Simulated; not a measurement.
Run report: GdAg, geometry relaxation (part 1 of 2)

- system: GdAg (Pm-3m, 2 atoms in the cell)
- method: DFT, LDA, plane waves, PAW, spin-polarised

The structure was built on a prototype by a generator; it need not be a known phase. Figures and captions count atoms from 1; the log counts them from 0 in places.

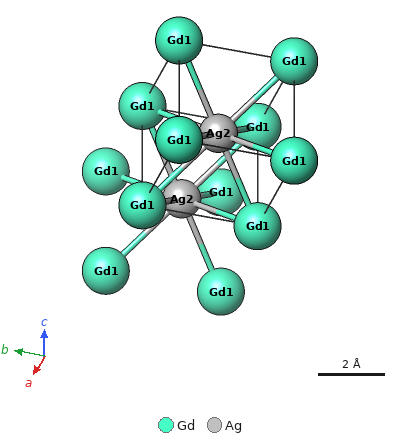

Fig. 1: The input geometry (ball-and-stick view of the cell of the calculation, repeated 2 × 1 × 1, seen at an oblique angle; atoms are numbered from 1 in the order of the input). An atom can appear more than once, as a periodic image. Near neighbours in the periodic cell (some may lie outside the picture): Gd has 8 Ag at 3.18 Å; Ag has 8 Gd at 3.18 Å.

Input
```yaml
crystal:
  lattice:
    - [3.67215716, 0.0, 0.0]
    - [0.0, 3.67215716, 0.0]
    - [0.0, 0.0, 3.67215716]
  atoms:
    - { symbol: Gd, position: [0.0, 0.0, 0.0], spin: 7.64 }
    - { symbol: Ag, position: [0.5, 0.5, 0.5] }
basis:
  ecutwfc: 420
kpoints:
  mp_grid: { grid: [3, 3, 3] }
hamiltonian:
  xc: lda
scf:
  occupations: { method: gaussian, width: 0.05 }
  lower_state_search: "off"
output:
  forces: true
  eigenvalues: true
  stress: true
magnetization:
  spin_polarized: true
relax:
  adjacent_minimum: "off"
  f_tol: 0.005
  max_steps: 80
  cell: { stress_tol: 0.05 }
```

Launched with:
```bash
dft run input.yaml --threads 8 --pin off --max-ram 14336MiB --backend cpu --events-out ev --progress --plain --runs-dir out
```

Output
```
The last accepted step is kept in [file] (removed where the run ends without a failure and the disk answers)
Engine: dft, x86_64-unknown-linux-gnu
Pseudopotentials: kind: paw
Pseudopotential: Gd, paw, valence charge 18, recommended cutoff 420 eV (normal), Gd.paw
Pseudopotential: Ag, paw, valence charge 19, recommended cutoff 420 eV (normal), Ag.paw
Functional definition: SPW92
  exchange = slater_x
  correlation = pw_c
Crystal: 2 atoms, lattice volume = 49.518 Å³
Basis set: ecut = 420 eV, 949 PW (Γ)
Bands: 27, of which v1, the nominal top of the filled ones, is band 19 counted from 1 (18 counted from 0)
Symmetry: 48 space group operations
Space group: Pm-3m (ITA 221), of the structure as read, at distance tolerance 3.7e-5 Å
Magnetic group: BNS 221.92 (UNI 1594), of the structure as read, at distance tolerance 3.7e-5 Å
k-points: 4 of 27
Non-local potential: Gd, projectors of the file, l = 0: 3, l = 1: 2, l = 2: 2, l = 3: 3
Non-local potential: Ag, projectors of the file, l = 0: 3, l = 1: 2, l = 2: 2, l = 3: 1
PAW form: soft (Blöchl's): semilocal exchange-correlation on the pseudo side does not see the compensation charge
PAW frozen core: Gd, regenerated for the run's functional, and the local potential with it (the file was generated under x = pbe(κ = 0.804, μ = 0.2195149727645171), c = pbe(β = 0.06672455060314922))
PAW frozen core: Ag, regenerated for the run's functional, and the local potential with it (the file was generated under x = pbe(κ = 0.804, μ = 0.2195149727645171), c = pbe(β = 0.06672455060314922))
PAW one-centre angular grid: Gd, 590 points (default); XC on 64 Gauss nodes
PAW one-centre angular grid: Ag, 590 points (default); XC on 64 Gauss nodes
Initial density: superposition of atomic densities (chi_scale 0.1, normalization cell)
Starting moments: Σ|m| = 7.64 μB on 1 of 2 sites
Initial wavefunctions: pseudopotential atomic-orbital guess
Functional: x = slater, c = lda
SCF iter   1: F=—  HF=-16583.931654 eV  |F-HF|=—  |Δ(HF+E_count)|=         —  Δρ=2.06e-1 (↑1.83e-1 ↓2.06e-1)  dr2=4.07e0  dr2_m=1.64e1  M=7.977 μB ∫|m|=7.987 μB  β_m=1.00  ethr=3.10e-3  ⟨swp⟩=5.2  Hψ=772  notcnv=0
preconditioner: auto → Resta (q_TF=auto, 2.599 Å⁻¹)  ε∞=10.0  [insulator: Δε(μ)=0.172 eV  Ē_g=9.163 eV  σ=0.050 eV  W_gap=0.54  n_scr=18 (ndim 8)  ℏωp=27.4 eV  f_vac=0.000  D(μ)=9.09/eV (n_scr^D=170)  ε∞_Penn≈10.0]
spin=Collinear: Resta preconditioning applied to the charge; magnetization (m = ρ↑ − ρ↓) channel mixes plain (no charge-response kernel on spin).
SCF iter   2: F=—  HF=-16580.920906 eV  |F-HF|=—  |Δ(HF+E_count)|=    3.01e0  Δρ=2.45e-2 (↑1.59e-2 ↓2.45e-2)  dr2=5.54e-1  dr2_m=8.08e-2  M=7.774 μB ∫|m|=7.777 μB  β_m=0.30  ethr=3.10e-3  ⟨swp⟩=2.1  Hψ=454  notcnv=0  defer=11
preconditioner: auto → Kerker (q_TF=auto, 2.599 Å⁻¹)  [metal: Δε(μ)=0.039 eV  Ē_g=9.426 eV  σ=0.050 eV  W_gap=0.39  n_scr=18 (ndim 8)  ℏωp=27.4 eV  f_vac=0.000  D(μ)=11.62/eV (n_scr^D=250)]
spin=Collinear: Kerker preconditioning applied to the charge; magnetization (m = ρ↑ − ρ↓) channel mixes plain (no charge-response kernel on spin).
SCF iter   3: F=—  HF=-16583.199963 eV  |F-HF|=—  |Δ(HF+E_count)|=    2.28e0  Δρ=1.72e-2 (↑1.12e-2 ↓1.72e-2)  dr2=1.33e-1  dr2_m=6.19e-2  M=7.571 μB ∫|m|=7.576 μB  β_m=0.30  ethr=1.50e-3  ⟨swp⟩=2.1  Hψ=398  notcnv=0  defer=12
SCF iter   4: F=—  HF=-16584.310353 eV  |F-HF|=—  |Δ(HF+E_count)|=    1.11e0  Δρ=1.09e-2 (↑1.09e-2 ↓3.92e-3)  dr2=2.25e-2  dr2_m=2.22e-2  M=7.520 μB ∫|m|=7.523 μB  β_m=0.30  ethr=3.61e-4  ⟨swp⟩=2.1  Hψ=403  notcnv=0  defer=13
SCF iter   5: F=—  HF=-16584.834792 eV  |F-HF|=—  |Δ(HF+E_count)|=   5.24e-1  Δρ=1.36e-2 (↑7.10e-3 ↓1.36e-2)  dr2=5.96e-2  dr2_m=4.50e-2  M=7.531 μB ∫|m|=7.536 μB  β_m=1.00  ethr=6.09e-5  ⟨swp⟩=2.5  Hψ=415  notcnv=0  defer=13
SCF iter   6: F=—  HF=-16585.021135 eV  |F-HF|=—  |Δ(HF+E_count)|=   1.86e-1  Δρ=3.79e-3 (↑2.87e-3 ↓3.79e-3)  dr2=3.26e-2  dr2_m=2.39e-4  M=7.519 μB ∫|m|=7.521 μB  β_m=0.30  ethr=6.09e-5  ⟨swp⟩=2.0  Hψ=318  notcnv=0  defer=13
SCF iter   7: F=—  HF=-16585.201291 eV  |F-HF|=—  |Δ(HF+E_count)|=   1.80e-1  Δρ=1.61e-2 (↑1.93e-3 ↓1.61e-2)  dr2=1.76e-1  dr2_m=2.58e-2  M=7.519 μB ∫|m|=7.519 μB  β_m=0.30  ethr=6.09e-5  ⟨swp⟩=2.8  Hψ=415  notcnv=0  defer=13
SCF iter   8: F=—  HF=-16585.271759 eV  |F-HF|=—  |Δ(HF+E_count)|=   7.05e-2  Δρ=5.02e-3 (↑5.02e-3 ↓4.61e-3)  dr2=3.18e-4  dr2_m=1.05e-2  M=7.519 μB ∫|m|=7.520 μB  β_m=1.00  ethr=6.09e-5  ⟨swp⟩=2.0  Hψ=371  notcnv=0  defer=13
SCF iter   9: F=—  HF=-16585.298533 eV  |F-HF|=—  |Δ(HF+E_count)|=   2.68e-2  Δρ=1.07e-3 (↑6.02e-4 ↓1.07e-3)  dr2=1.65e-4  dr2_m=3.01e-4  M=7.519 μB ∫|m|=7.520 μB  β_m=1.00  ethr=8.60e-7  ⟨swp⟩=2.0  Hψ=372  notcnv=0  defer=13
SCF iter  10: F=—  HF=-16585.318382 eV  |F-HF|=—  |Δ(HF+E_count)|=   1.98e-2  Δρ=5.62e-4 (↑1.23e-4 ↓5.62e-4)  dr2=1.90e-4  dr2_m=2.47e-5  M=7.519 μB ∫|m|=7.520 μB  β_m=0.30  ethr=4.45e-7  ⟨swp⟩=2.0  Hψ=314  notcnv=0  defer=13
Mixer restart at iter 10: flushing history
spin-set hold released at iteration 10 (site moments contracting): the magnetisation degrees of freedom join the quasi-Newton model from the next iteration; the mixer history was flushed
SCF iter  11: F=—  HF=-16585.330147 eV  |F-HF|=—  |Δ(HF+E_count)|=   1.18e-2  Δρ=7.93e-4 (↑1.23e-4 ↓7.93e-4)  dr2=3.84e-4  dr2_m=5.55e-5  M=7.519 μB ∫|m|=7.520 μB  β_m=0.65  ethr=4.45e-7  ⟨swp⟩=2.0  Hψ=341  notcnv=0  defer=13
SCF iter  12: F=—  HF=-16585.342224 eV  |F-HF|=—  |Δ(HF+E_count)|=   1.21e-2  Δρ=1.05e-3 (↑1.84e-4 ↓1.05e-3)  dr2=5.89e-4  dr2_m=9.25e-5  M=7.519 μB ∫|m|=7.520 μB  β_m=0.54  ethr=4.45e-7  ⟨swp⟩=2.6  Hψ=360  notcnv=0  defer=13
SCF iter  13: F=—  HF=-16585.342077 eV  |F-HF|=—  |Δ(HF+E_count)|=   1.47e-4  Δρ=7.88e-4 (↑1.97e-4 ↓7.88e-4)  dr2=5.18e-4  dr2_m=4.10e-5  M=7.519 μB ∫|m|=7.520 μB  β_m=0.48  ethr=4.45e-7  ⟨swp⟩=2.0  Hψ=348  notcnv=0  defer=13
SCF iter  14: F=—  HF=-16585.342017 eV  |F-HF|=—  |Δ(HF+E_count)|=   5.98e-5  Δρ=3.34e-4 (↑1.19e-4 ↓3.34e-4)  dr2=1.23e-4  dr2_m=5.48e-6  M=7.519 μB ∫|m|=7.520 μB  β_m=0.54  ethr=4.45e-7  ⟨swp⟩=1.0  Hψ=203  notcnv=0  defer=13
SCF iter  15: F=—  HF=-16585.342009 eV  |F-HF|=—  |Δ(HF+E_count)|=   8.18e-6  Δρ=4.02e-5 (↑3.78e-5 ↓4.02e-5)  dr2=2.14e-6  dr2_m=4.18e-7  M=7.519 μB ∫|m|=7.520 μB  β_m=0.77  ethr=3.32e-7  ⟨swp⟩=1.0  Hψ=203  notcnv=0  defer=13
SCF iter  16: F=—  HF=-16585.341992 eV  |F-HF|=—  |Δ(HF+E_count)|=   1.70e-5  Δρ=1.29e-5 (↑7.72e-6 ↓1.29e-5)  dr2=1.18e-7  dr2_m=1.59e-8  M=7.519 μB ∫|m|=7.520 μB  β_m=0.73  ethr=5.79e-9  ⟨swp⟩=2.2  Hψ=321  notcnv=0  defer=13
iter 17 did not close the SCF: its close was put off until two iterations running show no level that it waits for move by more than its bar (scf_convergence_deferred on its scf_iter line)
SCF iter  17: F=-16585.341992 eV  HF=-16585.341992 eV  |F-HF|=1.34e-8  |Δ(HF+E_count)|=   1.57e-8  Δρ=4.14e-6 (↑2.62e-6 ↓4.14e-6)  dr2=2.08e-8  dr2_m=7.35e-10  M=7.519 μB ∫|m|=7.520 μB  β_m=0.67  ethr=2.70e-10  ⟨swp⟩=9.0  Hψ=927  notcnv=0
iter 18 did not close the SCF: its close was put off until two iterations running show no level that it waits for move by more than its bar (scf_convergence_deferred on its scf_iter line)
SCF iter  18: F=-16585.341992 eV  HF=-16585.341992 eV  |F-HF|=1.19e-9  |Δ(HF+E_count)|=   3.73e-9  Δρ=2.06e-6 (↑7.42e-7 ↓2.06e-6)  dr2=3.42e-9  dr2_m=4.18e-10  M=7.519 μB ∫|m|=7.520 μB  β_m=0.84  ethr=5.62e-11  ⟨swp⟩=2.1  Hψ=635  notcnv=0
SCF iter  19: F=-16585.341992 eV  HF=-16585.341992 eV  |F-HF|=2.22e-10  |Δ(HF+E_count)|=  4.15e-10  Δρ=6.77e-7 (↑1.72e-7 ↓6.77e-7)  dr2=2.50e-10  dr2_m=4.29e-11  M=7.519 μB ∫|m|=7.520 μB  ethr=9.25e-12  ⟨swp⟩=1.0  Hψ=556  notcnv=0
SCF 1 converged in 19 iterations: F = -16585.341992 eV  dr2 = 2.50e-10
  greatest PAW one-centre occupation: 1.003 electrons in one spin orbital (limit 2), on the Ag atom at site 1 (counted from 0), in its partial waves of l = 0
relax step   1: F+E_penalty+E_count = -16585.34199205 eV  Δ(F+E_penalty+E_count) = +0.000e0 eV  max|allowed force component| = 6.610e-29 eV/Å  Δτ_max = 0.0000 Å  P = -4.835 GPa  Ω = 49.518 Å³  (19 SCF iters, dr2 threshold 1.00e-7 eV, accepted)
Crystal: 2 atoms, lattice volume = 44.243 Å³
Basis set: ecut = 420 eV, 847 PW (Γ)
Initial density: handed on by an earlier stage of this run
Starting moments: Σ|m| = 7.64 μB on 1 of 2 sites; this step starts from the density that it was given
Initial wavefunctions: those handed on with the density
iter 1 solved again at ethr=6.33e-4 eV; its pass at ethr=3.10e-3 eV (dr2=2.34e-1 eV) is discarded
SCF iter   1: F=—  HF=-16585.419250 eV  |F-HF|=—  |Δ(HF+E_count)|=         —  Δρ=2.72e-2 (↑1.68e-2 ↓2.72e-2)  dr2=2.37e-1  dr2_m=1.62e-1  M=7.963 μB ∫|m|=7.963 μB  β_m=0.30  ethr=6.33e-4  ⟨swp⟩=1.0  Hψ=1094  notcnv=0
preconditioner: auto → Kerker (q_TF=auto, 2.648 Å⁻¹)  [metal: Δε(μ)=0.047 eV  Ē_g=10.240 eV  σ=0.050 eV  W_gap=0.48  n_scr=18 (ndim 8)  ℏωp=29.0 eV  f_vac=0.000  D(μ)=12.14/eV (n_scr^D=250)]
spin=Collinear: Kerker preconditioning applied to the charge; magnetization (m = ρ↑ − ρ↓) channel mixes plain (no charge-response kernel on spin).
SCF iter   2: F=—  HF=-16585.396743 eV  |F-HF|=—  |Δ(HF+E_count)|=   2.25e-2  Δρ=1.62e-2 (↑1.28e-2 ↓1.62e-2)  dr2=7.70e-2  dr2_m=7.54e-2  M=7.961 μB ∫|m|=7.961 μB  β_m=0.50  ethr=6.33e-4  ⟨swp⟩=2.9  Hψ=351  notcnv=0
preconditioner: auto → Resta (q_TF=auto, 2.648 Å⁻¹)  ε∞=9.0  [insulator: Δε(μ)=0.055 eV  Ē_g=10.287 eV  σ=0.050 eV  W_gap=0.54  n_scr=18 (ndim 8)  ℏωp=29.0 eV  f_vac=0.000  D(μ)=11.83/eV (n_scr^D=250)  ε∞_Penn≈9.0]
spin=Collinear: Resta preconditioning applied to the charge; magnetization (m = ρ↑ − ρ↓) channel mixes plain (no charge-response kernel on spin).
SCF iter   3: F=—  HF=-16585.403322 eV  |F-HF|=—  |Δ(HF+E_count)|=   6.58e-3  Δρ=8.90e-3 (↑3.20e-3 ↓8.90e-3)  dr2=2.18e-2  dr2_m=1.11e-2  M=7.962 μB ∫|m|=7.962 μB  β_m=0.48  ethr=2.08e-4  ⟨swp⟩=2.9  Hψ=434  notcnv=0  defer=10
SCF iter   4: F=—  HF=-16585.398897 eV  |F-HF|=—  |Δ(HF+E_count)|=   4.43e-3  Δρ=1.68e-3 (↑1.68e-3 ↓1.12e-3)  dr2=3.33e-3  dr2_m=3.45e-4  M=7.959 μB ∫|m|=7.959 μB  β_m=0.49  ethr=5.89e-5  ⟨swp⟩=2.2  Hψ=354  notcnv=0  defer=12
SCF iter   5: F=—  HF=-16585.398365 eV  |F-HF|=—  |Δ(HF+E_count)|=   5.33e-4  Δρ=4.96e-4 (↑3.89e-4 ↓4.96e-4)  dr2=3.51e-4  dr2_m=1.21e-5  M=7.958 μB ∫|m|=7.958 μB  β_m=0.75  ethr=9.00e-6  ⟨swp⟩=2.0  Hψ=305  notcnv=0  defer=12
SCF iter   6: F=—  HF=-16585.398319 eV  |F-HF|=—  |Δ(HF+E_count)|=   4.63e-5  Δρ=2.60e-4 (↑8.52e-5 ↓2.60e-4)  dr2=2.60e-5  dr2_m=7.05e-6  M=7.955 μB ∫|m|=7.955 μB  β_m=0.73  ethr=9.49e-7  ⟨swp⟩=2.0  Hψ=300  notcnv=0  defer=12
SCF iter   7: F=—  HF=-16585.398317 eV  |F-HF|=—  |Δ(HF+E_count)|=   1.40e-6  Δρ=2.77e-5 (↑2.77e-5 ↓2.55e-5)  dr2=4.36e-7  dr2_m=1.24e-7  M=7.954 μB ∫|m|=7.954 μB  β_m=0.87  ethr=7.02e-8  ⟨swp⟩=2.2  Hψ=302  notcnv=0  defer=12
SCF iter   8: F=—  HF=-16585.398318 eV  |F-HF|=—  |Δ(HF+E_count)|=   6.01e-7  Δρ=2.68e-5 (↑5.53e-6 ↓2.68e-5)  dr2=4.19e-7  dr2_m=5.32e-8  M=7.954 μB ∫|m|=7.954 μB  β_m=0.93  ethr=5.41e-10  ⟨swp⟩=8.0  Hψ=917  notcnv=0
iter 9 did not close the SCF: its close was put off until two iterations running show no level that it waits for move by more than its bar (scf_convergence_deferred on its scf_iter line)
SCF iter   9: F=-16585.398318 eV  HF=-16585.398318 eV  |F-HF|=2.68e-8  |Δ(HF+E_count)|=   4.96e-8  Δρ=4.85e-6 (↑2.04e-6 ↓4.85e-6)  dr2=1.98e-8  dr2_m=1.76e-9  M=7.954 μB ∫|m|=7.954 μB  β_m=0.92  ethr=5.41e-10  ⟨swp⟩=2.6  Hψ=687  notcnv=0
SCF iter  10: F=-16585.398318 eV  HF=-16585.398318 eV  |F-HF|=1.40e-9  |Δ(HF+E_count)|=   2.61e-9  Δρ=1.04e-6 (↑4.79e-7 ↓1.04e-6)  dr2=9.88e-10  dr2_m=8.11e-11  M=7.954 μB ∫|m|=7.954 μB  ethr=5.36e-11  ⟨swp⟩=2.2  Hψ=576  notcnv=0
SCF 2 converged in 10 iterations: F = -16585.398318 eV  dr2 = 9.88e-10
relax step   2: F+E_penalty+E_count = -16585.39831766 eV  Δ(F+E_penalty+E_count) = -5.633e-2 eV  max|allowed force component| = 4.306e-30 eV/Å  Δτ_max = 0.0000 Å  P = +1.388 GPa  Ω = 44.243 Å³  energy of the carried Pulay correction = +1.224e-3 eV  (10 SCF iters, dr2 threshold 2.00e-7 eV, accepted)
Crystal: 2 atoms, lattice volume = 45.319 Å³
Basis set: ecut = 420 eV, 895 PW (Γ)
iter 1 solved again at ethr=3.85e-5 eV; its pass at ethr=3.10e-3 eV (dr2=1.42e-2 eV) is discarded
SCF iter   1: F=—  HF=-16585.403654 eV  |F-HF|=—  |Δ(HF+E_count)|=         —  Δρ=6.99e-3 (↑4.06e-3 ↓6.99e-3)  dr2=1.50e-2  dr2_m=1.04e-2  M=7.814 μB ∫|m|=7.814 μB  β_m=0.30  ethr=3.85e-5  ⟨swp⟩=1.1  Hψ=1019  notcnv=0
preconditioner: auto → Kerker (q_TF=auto, 2.638 Å⁻¹)  [metal: Δε(μ)=0.018 eV  Ē_g=10.345 eV  σ=0.050 eV  W_gap=0.20  n_scr=18 (ndim 8)  ℏωp=28.7 eV  f_vac=0.000  D(μ)=13.12/eV (n_scr^D=256)]
spin=Collinear: Kerker preconditioning applied to the charge; magnetization (m = ρ↑ − ρ↓) channel mixes plain (no charge-response kernel on spin).
SCF iter   2: F=—  HF=-16585.402473 eV  |F-HF|=—  |Δ(HF+E_count)|=   1.18e-3  Δρ=3.39e-3 (↑3.00e-3 ↓3.39e-3)  dr2=5.08e-3  dr2_m=3.68e-3  M=7.831 μB ∫|m|=7.831 μB  β_m=0.42  ethr=3.85e-5  ⟨swp⟩=2.1  Hψ=325  notcnv=0
SCF iter   3: F=—  HF=-16585.402838 eV  |F-HF|=—  |Δ(HF+E_count)|=   3.65e-4  Δρ=3.24e-3 (↑1.67e-3 ↓3.24e-3)  dr2=2.86e-3  dr2_m=1.86e-3  M=7.798 μB ∫|m|=7.798 μB  β_m=0.41  ethr=1.37e-5  ⟨swp⟩=2.0  Hψ=331  notcnv=0
SCF iter   4: F=—  HF=-16585.402550 eV  |F-HF|=—  |Δ(HF+E_count)|=   2.88e-4  Δρ=7.94e-4 (↑7.94e-4 ↓6.16e-4)  dr2=5.10e-4  dr2_m=1.02e-4  M=7.795 μB ∫|m|=7.795 μB  β_m=0.59  ethr=7.72e-6  ⟨swp⟩=2.0  Hψ=314  notcnv=0
SCF iter   5: F=—  HF=-16585.402555 eV  |F-HF|=—  |Δ(HF+E_count)|=   4.59e-6  Δρ=5.21e-4 (↑5.21e-4 ↓3.20e-4)  dr2=2.19e-4  dr2_m=4.02e-5  M=7.763 μB ∫|m|=7.763 μB  β_m=0.74  ethr=1.38e-6  ⟨swp⟩=2.6  Hψ=346  notcnv=0
SCF iter   6: F=—  HF=-16585.402826 eV  |F-HF|=—  |Δ(HF+E_count)|=   2.71e-4  Δρ=5.88e-4 (↑5.88e-4 ↓5.71e-4)  dr2=1.62e-4  dr2_m=8.45e-5  M=7.673 μB ∫|m|=7.674 μB  β_m=0.53  ethr=5.92e-7  ⟨swp⟩=2.5  Hψ=364  notcnv=0
SCF iter   7: F=—  HF=-16585.403206 eV  |F-HF|=—  |Δ(HF+E_count)|=   3.80e-4  Δρ=5.64e-4 (↑5.64e-4 ↓5.62e-4)  dr2=1.45e-4  dr2_m=7.58e-5  M=7.600 μB ∫|m|=7.600 μB  β_m=0.22  ethr=4.39e-7  ⟨swp⟩=2.4  Hψ=362  notcnv=0
SCF iter   8: F=—  HF=-16585.403512 eV  |F-HF|=—  |Δ(HF+E_count)|=   3.05e-4  Δρ=3.77e-4 (↑3.04e-4 ↓3.77e-4)  dr2=8.71e-5  dr2_m=2.22e-5  M=7.536 μB ∫|m|=7.536 μB  β_m=0.84  ethr=3.93e-7  ⟨swp⟩=2.8  Hψ=379  notcnv=0
SCF iter   9: F=—  HF=-16585.403509 eV  |F-HF|=—  |Δ(HF+E_count)|=   2.54e-6  Δρ=1.46e-4 (↑1.46e-4 ↓1.34e-4)  dr2=2.41e-5  dr2_m=2.35e-6  M=7.545 μB ∫|m|=7.546 μB  β_m=0.92  ethr=2.35e-7  ⟨swp⟩=2.2  Hψ=363  notcnv=0
SCF iter  10: F=—  HF=-16585.403435 eV  |F-HF|=—  |Δ(HF+E_count)|=   7.39e-5  Δρ=4.74e-4 (↑4.74e-4 ↓4.39e-4)  dr2=7.71e-5  dr2_m=6.38e-5  M=7.529 μB ∫|m|=7.530 μB  β_m=0.96  ethr=6.51e-8  ⟨swp⟩=2.8  Hψ=368  notcnv=0  recentre
SCF iter  11: F=—  HF=-16585.403487 eV  |F-HF|=—  |Δ(HF+E_count)|=   5.16e-5  Δρ=2.29e-4 (↑2.29e-4 ↓2.13e-4)  dr2=2.12e-5  dr2_m=1.49e-5  M=7.552 μB ∫|m|=7.552 μB  β_m=0.67  ethr=6.51e-8  ⟨swp⟩=2.8  Hψ=391  notcnv=0
SCF iter  12: F=—  HF=-16585.403504 eV  |F-HF|=—  |Δ(HF+E_count)|=   1.76e-5  Δρ=1.51e-4 (↑1.51e-4 ↓1.44e-4)  dr2=8.82e-6  dr2_m=6.64e-6  M=7.547 μB ∫|m|=7.548 μB  β_m=0.83  ethr=5.74e-8  ⟨swp⟩=1.5  Hψ=239  notcnv=0
SCF iter  13: F=—  HF=-16585.403510 eV  |F-HF|=—  |Δ(HF+E_count)|=   5.97e-6  Δρ=1.04e-4 (↑1.04e-4 ↓9.53e-5)  dr2=3.99e-6  dr2_m=3.09e-6  M=7.545 μB ∫|m|=7.545 μB  β_m=0.73  ethr=2.38e-8  ⟨swp⟩=2.0  Hψ=242  notcnv=0
SCF iter  14: F=-16585.403515 eV  HF=-16585.403515 eV  |F-HF|=5.53e-8  |Δ(HF+E_count)|=   4.74e-6  Δρ=2.10e-5 (↑2.10e-5 ↓1.96e-5)  dr2=1.52e-7  dr2_m=1.24e-7  M=7.540 μB ∫|m|=7.540 μB  ethr=5.41e-10  ⟨swp⟩=5.5  Hψ=1076  notcnv=0
SCF 3 converged in 14 iterations: F = -16585.403515 eV  dr2 = 1.52e-7
relax step   3: F+E_penalty+E_count = -16585.40351514 eV  Δ(F+E_penalty+E_count) = -5.197e-3 eV  max|allowed force component| = 3.336e-29 eV/Å  Δτ_max = 0.0000 Å  P = +0.541 GPa  Ω = 45.319 Å³  energy of the carried Pulay correction = +9.633e-4 eV  (14 SCF iters, dr2 threshold 2.00e-7 eV, accepted)
Crystal: 2 atoms, lattice volume = 46.036 Å³
iter 1 solved again at ethr=9.85e-6 eV; its pass at ethr=3.10e-3 eV (dr2=3.64e-3 eV) is discarded
```

Time and hardware: the run behind this (2 atoms in its input) took 2.7 s on 8 threads of Intel Xeon Platinum 8259CL (Skylake/Cascade Lake), with a peak memory of 0.39 GiB. The host was shared, and the program was a development build.
